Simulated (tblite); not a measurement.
## C5H11AlO: geometry relaxation (part 1 of 3)

- system: C5H11AlO
- method: GFN2-xTB geometry optimisation, gas phase (tblite 0.8.0)

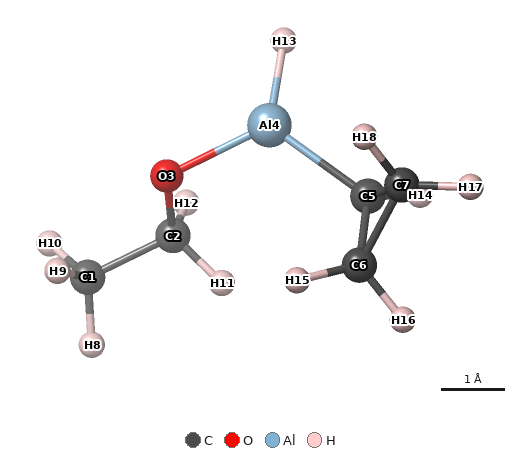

The starting structure (ball-and-stick view, seen at a tilt; atoms are numbered from 1 in the order of the input). Sticks mark near contacts.

## Input
```
{"job": {"kind": "relax", "xc": "GFN2-xTB", "basis": "xTB"}, "charge": 0, "multiplicity": 1}
C     -3.173700    -0.219100     0.448100
C     -1.841200     0.054600    -0.226100
O     -1.206600     1.065000     0.495400
Al     0.403600     1.404600    -0.308100
C      1.739500    -0.074600    -0.413800
C      1.915100    -1.020500     0.710500
C      2.959200     0.049900     0.498500
H     -3.466800    -1.287300     0.413100
H     -3.029300     0.084600     1.525600
H     -3.966300     0.409200    -0.019300
H     -1.239700    -0.870100    -0.281300
H     -2.051700     0.432400    -1.241300
H      0.456800     2.580200    -1.358300
H      2.052300    -0.335200    -1.454400
H      1.269600    -0.947200     1.618700
H      2.321200    -2.044400     0.559200
H      3.947000    -0.267000     0.118100
H      2.902200     0.991400     1.109300
```

The first line tells a small driver script what to run in tblite; the rest is the geometry in Å.

Run on 1 CPU thread, shared host.

Command:
```bash
OMP_NUM_THREADS=1 python <driver script> task.json out
```

## Output
```
step      E/eV     max force
  0    -582.93032    2.964
  1    -583.23996    1.792
  2    -583.39178    0.933
  3    -583.43077    0.633
  4    -583.49490    0.448
  5    -583.51368    0.384
  6    -583.54481    0.342
  7    -583.55385    0.282
  8    -583.56825    0.282
  9    -583.57912    0.264
 10    -583.59103    0.279
 11    -583.60320    0.344
 12    -583.62144    0.375
 13    -583.64789    0.398
 14    -583.68085    0.517
 15    -583.71221    0.683
 16    -583.74722    0.788
 17    -583.79217    0.715
 18    -583.84604    0.558
 19    -583.89185    0.485
 20    -583.92491    0.443
 21    -583.95170    0.417
 22    -583.97561    0.547
 23    -584.00298    0.683
 24    -584.02892    0.442
 25    -584.05421    0.285
 26    -584.06467    0.284
 27    -584.08686    0.246
 28    -584.09809    0.249
 29    -584.11130    0.249
 30    -584.12350    0.268
 31    -584.13808    0.287
 32    -584.15479    0.317
 33    -584.17224    0.399
 34    -584.19008    0.408
 35    -584.20509    0.325
 36    -584.22002    0.239
 37    -584.22848    0.186
 38    -584.23677    0.227
 39    -584.24271    0.193
 40    -584.24799    0.152
 41    -584.25213    0.147
 42    -584.25575    0.174
 43    -584.25853    0.145
 44    -584.26070    0.110
 45    -584.26241    0.080
 46    -584.26388    0.079
 47    -584.26507    0.086
 48    -584.26615    0.071
 49    -584.26727    0.075
 50    -584.26862    0.096
 51    -584.27032    0.116
 52    -584.27251    0.133
 53    -584.27529    0.165
 54    -584.27862    0.148
 55    -584.28202    0.140
 56    -584.28514    0.120
 57    -584.28802    0.121
 58    -584.29100    0.161
 59    -584.29412    0.163
 60    -584.29775    0.174
 61    -584.30090    0.145
 62    -584.30426    0.169
 63    -584.30851    0.126
 64    -584.31301    0.187
 65    -584.31680    0.184
 66    -584.32105    0.271
 67    -584.32568    0.247
 68    -584.33311    0.174
 69    -584.33626    0.118
 70    -584.33984    0.113
 71    -584.34241    0.114
 72    -584.34505    0.110
 73    -584.34690    0.100
 74    -584.34786    0.134
 75    -584.34922    0.093
 76    -584.35024    0.057
 77    -584.35125    0.072
 78    -584.35210    0.072
 79    -584.35282    0.072
 80    -584.35341    0.050
 81    -584.35397    0.060
 82    -584.35462    0.056
 83    -584.35546    0.090
 84    -584.35630    0.073
 85    -584.35707    0.066
 86    -584.35767    0.053
 87    -584.35832    0.062
 88    -584.35890    0.068
 89    -584.35952    0.075
 90    -584.36010    0.074
 91    -584.36082    0.111
 92    -584.36166    0.072
 93    -584.36256    0.071
 94    -584.36321    0.050
 95    -584.36384    0.062
 96    -584.36444    0.064
 97    -584.36510    0.052
 98    -584.36579    0.064
 99    -584.36661    0.075
100    -584.36763    0.080
101    -584.36894    0.084
102    -584.37036    0.081
103    -584.37159    0.068
104    -584.37239    0.072
105    -584.37300    0.079
106    -584.37375    0.061
107    -584.37530    0.073
108    -584.37680    0.070
109    -584.37834    0.067
110    -584.37938    0.071
111    -584.38015    0.088
112    -584.38124    0.080
113    -584.38225    0.068
114    -584.38359    0.081
115    -584.38438    0.070
116    -584.38595    0.092
117    -584.38732    0.099
118    -584.38960    0.130
119    -584.39184    0.119
120    -584.39381    0.103
121    -584.39530    0.116
122    -584.39652    0.122
123    -584.39814    0.130
124    -584.40005    0.103
125    -584.40176    0.063
126    -584.40246    0.063
127    -584.40316    0.057
128    -584.40372    0.057
129    -584.40453    0.067
130    -584.40572    0.093
131    -584.40757    0.101
132    -584.41002    0.130
133    -584.41333    0.146
134    -584.41748    0.183
135    -584.41998    0.148
136    -584.42455    0.135
137    -584.42683    0.082
138    -584.42881    0.101
139    -584.42964    0.113
140    -584.43083    0.087
141    -584.43209    0.072
142    -584.43311    0.093
143    -584.43385    0.060
144    -584.43440    0.056
145    -584.43485    0.060
146    -584.43535    0.073
147    -584.43588    0.074
148    -584.43638    0.088
149    -584.43689    0.050
150    -584.43737    0.066
151    -584.43793    0.073
152    -584.43847    0.057
153    -584.43901    0.050
154    -584.43951    0.060
155    -584.43994    0.058
156    -584.43988    0.083
157    -584.44041    0.030
158    -584.44052    0.020
159    -584.44065    0.029
160    -584.44070    0.022
161    -584.44076    0.012
162    -584.44077    0.010
163    -584.44078    0.006
```

## Trajectory as extended XYZ (Å, eV, eV/Å), 27 of the 164 frames kept, from step=0 to step=163
```
18
Properties=species:S:1:pos:R:3:forces:R:3 step=0 energy=-582.93032
C    -3.1737   -0.2191    0.4481   -0.6520   0.0390   0.9170
C    -1.8412    0.0546   -0.2261   -0.7570  -0.2290  -0.4590
O    -1.2066    1.0650    0.4954    2.7200   0.9050  -0.7540
Al    0.4036    1.4046   -0.3081   -1.9500  -0.2970   0.4040
C     1.7395   -0.0746   -0.4138    0.4740   0.6930  -1.3510
C     1.9151   -1.0205    0.7105    0.9160  -0.7760   1.1150
C     2.9592    0.0499    0.4985   -0.4730   0.7910   0.3730
H    -3.4668   -1.2873    0.4131    0.1430   0.7040  -0.0510
H    -3.0293    0.0846    1.5256   -0.4490  -0.3670  -1.0410
H    -3.9663    0.4092   -0.0193    0.5000  -0.5340   0.5810
H    -1.2397   -0.8701   -0.2813   -0.0210   0.2540  -0.0830
H    -2.0517    0.4324   -1.2413    0.2830  -0.4050  -0.0900
H     0.4568    2.5802   -1.3583    0.0040  -0.2280   0.4710
H     2.0523   -0.3352   -1.4544   -0.4340  -0.4600   0.7470
H     1.2696   -0.9472    1.6187    0.4120  -0.0070  -0.9090
H     2.3212   -2.0444    0.5592   -0.6160   0.6910  -0.0530
H     3.9470   -0.2670    0.1181   -0.7200   0.4430   0.3900
H     2.9022    0.9914    1.1093    0.6190  -1.2180  -0.2070
18
Properties=species:S:1:pos:R:3:forces:R:3 step=6 energy=-583.54481
C    -3.1788   -0.1998    0.4772   -0.1010   0.0080   0.0540
C    -1.8621    0.0602   -0.2417   -0.0670  -0.0650   0.0330
O    -1.0882    1.0660    0.4000   -0.0680   0.0410  -0.1240
Al    0.3721    1.3745   -0.3538   -0.0600   0.0110   0.1330
C     1.7524   -0.0311   -0.4343    0.1730  -0.0570   0.0050
C     1.9521   -0.9977    0.7125    0.0280   0.0250   0.1100
C     2.9409    0.0961    0.4963    0.1430  -0.1230   0.1210
H    -3.4552   -1.2486    0.4046    0.0220   0.0060  -0.0170
H    -3.0859    0.0647    1.5273    0.0620  -0.0210   0.0000
H    -3.9771    0.3932    0.0431   -0.0390   0.0960   0.0460
H    -1.2591   -0.8498   -0.2887   -0.0360  -0.1990   0.0230
H    -2.0368    0.3728   -1.2756   -0.1310  -0.0700  -0.0830
H     0.4444    2.5632   -1.2772    0.0380   0.3250  -0.0980
H     2.0170   -0.4353   -1.4069    0.1150  -0.1170  -0.1060
H     1.2853   -0.9312    1.5605   -0.0740   0.0860   0.0960
H     2.2722   -2.0148    0.5225   -0.0300   0.0690  -0.1390
H     3.9144   -0.2058    0.1392    0.0810   0.0780  -0.0750
H     2.9838    0.9297    1.1888   -0.0570  -0.0950   0.0210
18
Properties=species:S:1:pos:R:3:forces:R:3 step=13 energy=-583.64789
C    -3.2077   -0.1884    0.4985   -0.1820   0.0150   0.2390
C    -1.9203    0.0077   -0.2723    0.0010   0.0180  -0.0860
O    -1.1002    1.0461    0.2233    0.3130   0.0870  -0.1890
Al    0.4089    1.4377   -0.3958   -0.0150  -0.2890  -0.0010
C     1.8270    0.0016   -0.4345   -0.0830  -0.1000  -0.0290
C     1.9727   -0.9771    0.7278   -0.2190  -0.0250  -0.3010
C     3.0041    0.0646    0.5173   -0.0740   0.2270   0.0240
H    -3.4963   -1.2304    0.3997   -0.2150   0.0170   0.0450
H    -3.0599    0.0387    1.5498    0.0690  -0.0360   0.0720
H    -4.0038    0.4496    0.1264   -0.0010   0.0250  -0.0040
H    -1.3524   -0.9210   -0.2597    0.1460  -0.1910   0.0140
H    -2.1406    0.2381   -1.3119   -0.1350  -0.0750  -0.2960
H     0.4716    2.7261   -1.2149    0.0820   0.0680   0.1150
H     2.0991   -0.5168   -1.3645   -0.0680   0.3910   0.0360
H     1.2946   -0.8723    1.5675    0.1450  -0.0620   0.0270
H     2.2090   -1.9937    0.4540   -0.0220  -0.1090   0.1600
H     3.9851   -0.1596    0.1378    0.1280  -0.2680   0.0480
H     3.0004    0.8554    1.2457    0.1310   0.3090   0.1260
18
Properties=species:S:1:pos:R:3:forces:R:3 step=19 energy=-583.89185
C    -3.2482   -0.1578    0.5622    0.2010   0.0320  -0.2280
C    -2.0199   -0.1071   -0.3699   -0.1080  -0.1610   0.0050
O    -1.0802    0.9389   -0.1919   -0.2690  -0.1800  -0.0270
Al    0.4598    1.4609   -0.5075   -0.0730   0.3120   0.0070
C     1.9119    0.0761   -0.4264    0.1060   0.1240  -0.0130
C     1.9744   -0.9485    0.6909    0.1510   0.0650   0.2770
C     3.0634    0.0699    0.5603    0.0300  -0.1020  -0.0730
H    -3.6968   -1.1485    0.4482    0.1330   0.1130   0.0740
H    -2.9660   -0.0208    1.6074   -0.0260   0.0830  -0.2120
H    -4.0148    0.5595    0.2710    0.2370   0.1710   0.1590
H    -1.4617   -1.0425   -0.2189   -0.1990   0.0380  -0.2130
H    -2.3656   -0.0366   -1.4152    0.0190  -0.2190   0.2570
H     0.5813    2.9418   -1.0035    0.0040  -0.4340   0.2160
H     2.2153   -0.3672   -1.3818   -0.0550   0.0320   0.0420
H     1.3777   -0.8323    1.5816   -0.4190   0.0940  -0.0180
H     2.1251   -2.0001    0.4648    0.2680   0.2420  -0.1270
H     4.0422   -0.2464    0.2206   -0.0630   0.0500   0.0040
H     3.0933    0.8669    1.3022    0.0630  -0.2590  -0.1310
18
Properties=species:S:1:pos:R:3:forces:R:3 step=25 energy=-584.05421
C    -3.2335   -0.1196    0.5668    0.1040   0.0490   0.0050
C    -2.0734   -0.1927   -0.4373   -0.1500  -0.2240  -0.0050
O    -1.1029    0.8311   -0.4175   -0.1100  -0.1250   0.1060
Al    0.4317    1.4434   -0.5324    0.0190   0.0070   0.1590
C     1.9499    0.1471   -0.4045    0.1220   0.0540   0.0100
C     1.9696   -0.8929    0.7032    0.1590  -0.0510   0.0380
C     3.1005    0.0757    0.5769   -0.0330  -0.0270   0.0880
H    -3.7704   -1.0662    0.4915   -0.0200   0.1180  -0.0220
H    -2.8964   -0.0177    1.5941    0.2400   0.0410  -0.0090
H    -3.9336    0.6901    0.3717    0.1560   0.0520  -0.1650
H    -1.5467   -1.1364   -0.2598   -0.0300  -0.0490   0.0270
H    -2.4983   -0.2472   -1.4456   -0.0270   0.1120  -0.0530
H     0.6302    2.9305   -0.8147   -0.1570  -0.0020   0.0320
H     2.2348   -0.2678   -1.3761    0.0090  -0.1290  -0.0050
H     1.3004   -0.7873    1.5527    0.0370   0.0290  -0.1620
H     2.1740   -1.9237    0.4451   -0.0670  -0.0040   0.0060
H     4.0670   -0.3041    0.2486   -0.2600   0.1100  -0.0390
H     3.1883    0.8440    1.3316    0.0090   0.0400  -0.0110
18
Properties=species:S:1:pos:R:3:forces:R:3 step=31 energy=-584.13808
C    -3.1907   -0.0870    0.5676   -0.0340   0.0220  -0.0440
C    -2.1128   -0.2846   -0.4891    0.0960   0.0060   0.0700
O    -1.1138    0.7078   -0.4818    0.2510   0.0080   0.0340
Al    0.3919    1.4097   -0.4671   -0.0450  -0.2560  -0.1220
C     1.9764    0.1864   -0.3966   -0.1650  -0.1650   0.0440
C     1.9883   -0.8739    0.7019   -0.2020   0.0730  -0.0760
C     3.1019    0.1082    0.6038    0.0550  -0.1340  -0.0740
H    -3.8421   -0.9600    0.5388    0.0130   0.0770   0.1360
H    -2.7451    0.0126    1.5573   -0.0490  -0.0280  -0.0920
H    -3.7878    0.7943    0.3546    0.0280   0.1040   0.0370
H    -1.6200   -1.2406   -0.2941   -0.0230  -0.1260  -0.1060
H    -2.5777   -0.3208   -1.4810    0.0570   0.0550  -0.0190
H     0.5562    2.9026   -0.6833   -0.1940   0.1330   0.0720
H     2.2537   -0.2477   -1.3617    0.0940   0.0850  -0.0400
H     1.2562   -0.7590    1.4878    0.0360  -0.0400   0.1910
H     2.1861   -1.9078    0.4429   -0.0030   0.1100   0.0300
H     4.0278   -0.3040    0.2362    0.2450   0.0970  -0.0050
H     3.2428    0.8700    1.3579   -0.1610  -0.0210  -0.0340
18
Properties=species:S:1:pos:R:3:forces:R:3 step=38 energy=-584.23677
C    -3.1319   -0.0253    0.5550    0.0440  -0.0300  -0.0050
C    -2.1346   -0.3877   -0.5393    0.1120   0.0890  -0.0080
O    -1.0447    0.4994   -0.5277    0.0480   0.0050  -0.0920
Al    0.3691    1.3470   -0.4704   -0.1470  -0.0040   0.0130
C     1.9838    0.1954   -0.4078    0.0000  -0.0480  -0.0090
C     1.9756   -0.8557    0.6977    0.0100  -0.0180  -0.0650
C     3.0958    0.1186    0.6023    0.0780   0.0670   0.0260
H    -3.9117   -0.7775    0.6486    0.0350  -0.0060  -0.0970
H    -2.5967    0.0402    1.4995   -0.0320   0.0340   0.0540
H    -3.5894    0.9389    0.3432    0.0400  -0.0210   0.0160
H    -1.7348   -1.3982   -0.3858   -0.1570   0.0220   0.0470
H    -2.6050   -0.3504   -1.5299   -0.0450   0.0220   0.0560
H     0.3280    2.8762   -0.4814   -0.0540  -0.0580   0.0280
H     2.3035   -0.2228   -1.3656   -0.0220  -0.0510  -0.0700
H     1.2589   -0.7446    1.5015    0.0500   0.0510   0.0400
H     2.1704   -1.8877    0.4522    0.0380  -0.0830  -0.0510
H     4.0490   -0.2338    0.2414    0.1240  -0.1250   0.0060
H     3.2059    0.8742    1.3605   -0.1220   0.1560   0.1110
18
Properties=species:S:1:pos:R:3:forces:R:3 step=44 energy=-584.26070
C    -3.0969    0.0041    0.5547   -0.0340   0.0050  -0.0050
C    -2.1442   -0.4121   -0.5571   -0.0220   0.0260  -0.0330
O    -1.0196    0.4177   -0.5860    0.0020  -0.0190   0.0120
Al    0.3517    1.3160   -0.4680    0.0600  -0.0020   0.0020
C     1.9975    0.1975   -0.4154    0.0360   0.0280  -0.0540
C     1.9903   -0.8492    0.6902   -0.0030  -0.0300   0.0110
C     3.1065    0.1322    0.6062   -0.0420   0.0570  -0.0390
H    -3.9093   -0.7127    0.6426   -0.0070   0.0230  -0.0040
H    -2.5570    0.0542    1.4978    0.0090  -0.0580   0.0120
H    -3.5038    0.9898    0.3481   -0.0310   0.0330  -0.0200
H    -1.8194   -1.4475   -0.3999    0.0270   0.0260   0.0260
H    -2.6408   -0.3575   -1.5330   -0.0740   0.0150   0.0090
H     0.2306    2.8393   -0.3884   -0.0060  -0.0570   0.0150
H     2.3073   -0.2242   -1.3775    0.0220  -0.0270   0.0140
H     1.2833   -0.7257    1.4999   -0.0270  -0.0470   0.0260
H     2.1852   -1.8813    0.4420    0.0360  -0.0470   0.0080
H     4.0694   -0.2326    0.2703   -0.0140   0.0850   0.0690
H     3.1605    0.8982    1.3676    0.0690  -0.0110  -0.0500
18
Properties=species:S:1:pos:R:3:forces:R:3 step=50 energy=-584.26862
C    -3.0865    0.0252    0.5528   -0.0160  -0.0090  -0.0040
C    -2.1588   -0.4189   -0.5700   -0.0530  -0.0060   0.0150
O    -1.0110    0.3754   -0.6155   -0.0700   0.0320  -0.0090
Al    0.3479    1.2878   -0.4680    0.0460  -0.0680  -0.0180
C     2.0100    0.1953   -0.4282   -0.0040  -0.0470   0.0130
C     1.9976   -0.8477    0.6860    0.0870  -0.0030   0.0400
C     3.1059    0.1477    0.6055    0.0020   0.0120   0.0140
H    -3.9187   -0.6677    0.6387   -0.0450   0.0150   0.0070
H    -2.5368    0.0401    1.4925   -0.0290   0.0210  -0.0180
H    -3.4662    1.0240    0.3485    0.0230  -0.0120   0.0470
H    -1.8559   -1.4591   -0.4026   -0.0080  -0.0070  -0.0360
H    -2.6840   -0.3565   -1.5320    0.0530   0.0060   0.0070
H     0.1840    2.7969   -0.3280    0.0220   0.0220   0.0150
H     2.3250   -0.2360   -1.3847    0.0320  -0.0040   0.0290
H     1.2845   -0.7382    1.4968    0.0310  -0.0090  -0.0780
H     2.2123   -1.8805    0.4447    0.0200   0.0430   0.0190
H     4.0835   -0.2034    0.2989   -0.0430   0.0100  -0.0270
H     3.1584    0.9219    1.3585   -0.0480   0.0050  -0.0150
18
Properties=species:S:1:pos:R:3:forces:R:3 step=56 energy=-584.28514
C    -3.1047    0.0500    0.5548    0.0200   0.0270   0.0250
C    -2.2125   -0.4142   -0.5849    0.0290  -0.0130  -0.0360
O    -1.0533    0.3607   -0.6552    0.0820  -0.0030   0.0340
Al    0.3505    1.2008   -0.4911   -0.0420   0.0510   0.0780
C     2.0401    0.1502   -0.4507   -0.0170  -0.0180  -0.0300
C     2.0629   -0.8599    0.6937   -0.0750  -0.0040  -0.0930
C     3.1124    0.1943    0.6087   -0.0420  -0.0490   0.0050
H    -3.9832   -0.5823    0.6279   -0.0490  -0.0330   0.0130
H    -2.5466    0.0068    1.4867   -0.0180  -0.0180   0.0530
H    -3.4117    1.0777    0.3871   -0.0270   0.0530  -0.0060
H    -1.9204   -1.4582   -0.4269   -0.0550  -0.0390  -0.0250
H    -2.7465   -0.3362   -1.5371   -0.0460  -0.0150  -0.0680
H     0.1541    2.6926   -0.2205    0.0880  -0.0140  -0.0310
H     2.4089   -0.2829   -1.3835    0.0120  -0.0290  -0.0660
H     1.2980   -0.7843    1.4561    0.0560   0.0690   0.0750
H     2.3279   -1.8844    0.4748    0.1090  -0.0030   0.0240
H     4.1073   -0.1262    0.3281    0.0060   0.0630   0.0050
H     3.1080    1.0018    1.3262   -0.0330  -0.0260   0.0430
18
Properties=species:S:1:pos:R:3:forces:R:3 step=63 energy=-584.30851
C    -3.1564    0.0733    0.5630   -0.0770   0.0060   0.0190
C    -2.2796   -0.3805   -0.5953    0.0180  -0.0510   0.0110
O    -1.0982    0.3619   -0.6439    0.1130  -0.0440   0.0170
Al    0.3630    1.0977   -0.4835    0.0360   0.1040  -0.0360
C     2.0690    0.0583   -0.5061    0.0400  -0.0060   0.0790
C     2.1474   -0.8945    0.6814    0.0640   0.0090   0.0430
C     3.0953    0.2464    0.5926    0.0100   0.0830  -0.0780
H    -4.0718   -0.5160    0.5937    0.0480   0.0620  -0.0050
H    -2.6203   -0.0527    1.5032   -0.0200   0.0090  -0.0560
H    -3.4035    1.1272    0.4444   -0.0130  -0.0620   0.0170
H    -2.0135   -1.4344   -0.4718   -0.0650  -0.1010   0.0180
H    -2.8121   -0.2732   -1.5472   -0.0320   0.0780  -0.0130
H     0.2318    2.5912   -0.1611    0.0990  -0.0770  -0.0120
H     2.5176   -0.3713   -1.4064   -0.0880   0.0410   0.0070
H     1.3761   -0.8290    1.4367   -0.0770  -0.0800   0.0380
H     2.5385   -1.8918    0.5418   -0.0340  -0.0310  -0.0230
H     4.1297    0.0267    0.3668    0.0080   0.0250  -0.0300
H     2.9783    1.0671    1.2859   -0.0290   0.0350   0.0030
18
Properties=species:S:1:pos:R:3:forces:R:3 step=69 energy=-584.33626
C    -3.1914    0.1026    0.5614   -0.0580   0.0190   0.0390
C    -2.3383   -0.3739   -0.6084    0.0030   0.0400   0.0270
O    -1.0914    0.2671   -0.6134   -0.0580  -0.0430  -0.0520
Al    0.3804    0.9912   -0.4753   -0.0390  -0.1050   0.0100
C     2.0911   -0.0245   -0.5310    0.0360   0.0170   0.0200
C     2.2491   -0.9141    0.6925    0.0090  -0.0360   0.0050
C     3.0748    0.3185    0.5730   -0.0920  -0.0130  -0.0310
H    -4.1520   -0.4080    0.5623    0.0440  -0.0350  -0.0100
H    -2.6780   -0.0991    1.4996   -0.0080  -0.0040  -0.0140
H    -3.3697    1.1742    0.4906    0.0690  -0.0260  -0.0350
H    -2.1702   -1.4566   -0.5321   -0.0600   0.0690  -0.0200
H    -2.8622   -0.1640   -1.5518    0.1100  -0.0040   0.0350
H     0.3438    2.4628   -0.0818    0.0220   0.0620   0.0110
H     2.5603   -0.4323   -1.4303    0.0340   0.0190   0.1110
H     1.4425   -0.9167    1.4156    0.0220  -0.0050   0.0670
H     2.7357   -1.8761    0.6037    0.0130   0.0270  -0.0780
H     4.1368    0.2126    0.3857   -0.1070   0.0120  -0.0120
H     2.8300    1.1426    1.2339    0.0610   0.0060  -0.0740
```

Time and hardware: the GFN2-xTB geometry optimisation behind this (18 atoms in its input) took 1.9 s of wall time on one thread of Arm Neoverse N1, with a peak memory of 0.18 GiB. The machine was shared, so the time is rough.
